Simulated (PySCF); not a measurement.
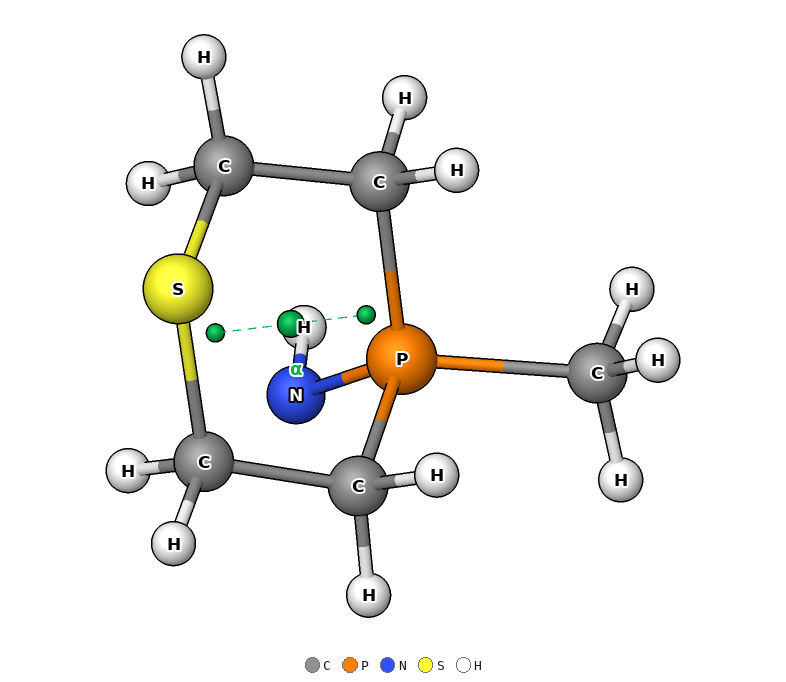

The small points mark where nucleus-independent chemical shifts (NICS) were computed: at the centre of each lettered ring and 1 Å above and below it. The geometry was computed by an optimisation with PBE0-D3(BJ)/def2-SVP. No frequency run is at hand to confirm it as a minimum. Level of theory: GIAO ωB97X-D/pcSseg-1 NMR shielding, non-relativistic, gas phase (PySCF 2.14.0).

Give NICS(0), NICS(1) and the out-of-plane component NICS(1)zz for each ring (means of the two sides).

```tsv
ring	members	NICS(0)	NICS(1)	NICS(1)zz
α	C4PS	−2.6	−2.0	4.8
```

Values in ppm.

Question: What do the values say about the ring currents?

Answer: Ring α: weak, as in a non-aromatic ring. NICS is one index among several.

Time and hardware: the wB97X-D/pcSseg-1 NMR shielding run behind this (20 atoms in its input) needed 46 s (wall time) on one thread of Arm Neoverse V1, with a peak memory of 1.2 GiB. The host was shared with other jobs, which can slow a run.
